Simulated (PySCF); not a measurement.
C2H8B3N3 (SMILES C=CN1BNBNB1)

Input file:

```
{"job": {"kind": "uv", "xc": "B3LYP", "basis": "def2-SVPD", "ip": true, "dynamic": false}, "charge": 0, "multiplicity": 1}
C      2.813697    -0.179883     0.478658
C      1.796191     0.587688     0.079694
N      0.430515     0.248123    -0.002746
B     -0.455628     1.174963    -0.658437
N     -1.834752     0.851030    -0.781540
B     -2.392231    -0.356212    -0.270334
N     -1.490137    -1.243485     0.387327
B     -0.102425    -0.975738     0.545734
H      2.689188    -1.214162     0.802339
H      3.820941     0.238837     0.486480
H      1.997863     1.613274    -0.245366
H     -0.020493     2.213905    -1.096892
H     -2.441110     1.512267    -1.248304
H     -3.567429    -0.613117    -0.383083
H     -1.852599    -2.103439     0.777462
H      0.598671    -1.756962     1.137419
```

Command:

```sh
OMP_NUM_THREADS=1 python probes_run.py task.json out
```

Geometry: PBE0-D3(BJ)/def2-SVP.

Computed with PySCF 2.14.0, B3LYP/def2-SVPD, SCF density, gas phase.

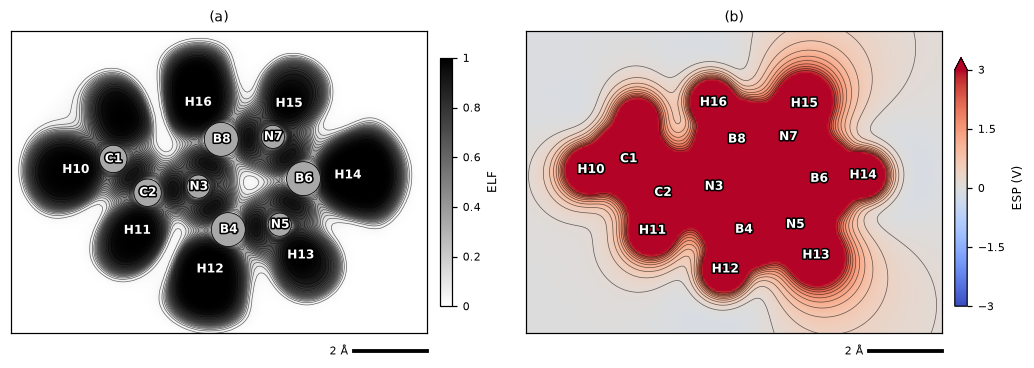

Figure 1. (a) ELF; (b) molecular electrostatic potential on the plane of atoms B4, N3 and B8. Grey discs cover the atomic cores in the ELF map.

Question: Interpret the plot.

Answer:
- Atoms in the plane: C, N, B and H.
- C–C (1.34 Å): the ELF peaks at about 0.95 between the atoms; a short, multiple covalent bond.
- C–N (1.41 Å): the ELF peaks at about 0.95 between the atoms; localised, covalent bonding.
- B–N (1.42 Å): the ELF peaks at about 0.95 between the atoms; a polar covalent bond.
- N–H (1.01 Å): the ELF climbs to about 1 towards the hydrogen, as it does in any bond to H; an ordinary covalent bond to hydrogen.
- C–H (1.09 Å): the ELF climbs to about 1 towards the hydrogen: an ordinary covalent bond to hydrogen.
- The potential has no marked negative region in this plane.

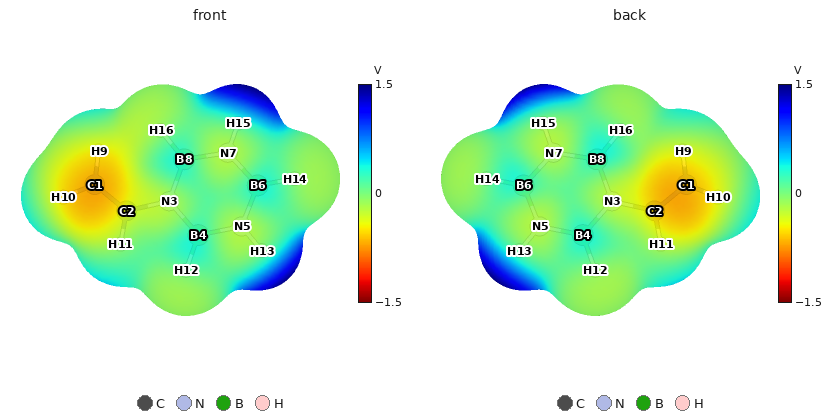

Figure 2. The electrostatic potential painted on the density surface at 0.001 e/bohr³, seen from the front and from behind; the colour scale runs from red (negative) to blue (positive).

Question: Where is the surface potential most negative and most positive?

Answer: The most negative region (about −0.7 V) lies over the π face of C1 and C2, the most positive (about +1.4 V) over H13 and H15.

Question: What dipole moment does the calculation give?

Answer: Its dipole moment is 1.08 D.

Time and hardware: the TDDFT B3LYP/def2-SVPD run behind this (16 atoms in its input) took 68 s of wall time on one thread of Arm Neoverse V2, with a peak memory of 0.99 GiB. The host was shared, so the time is rough.
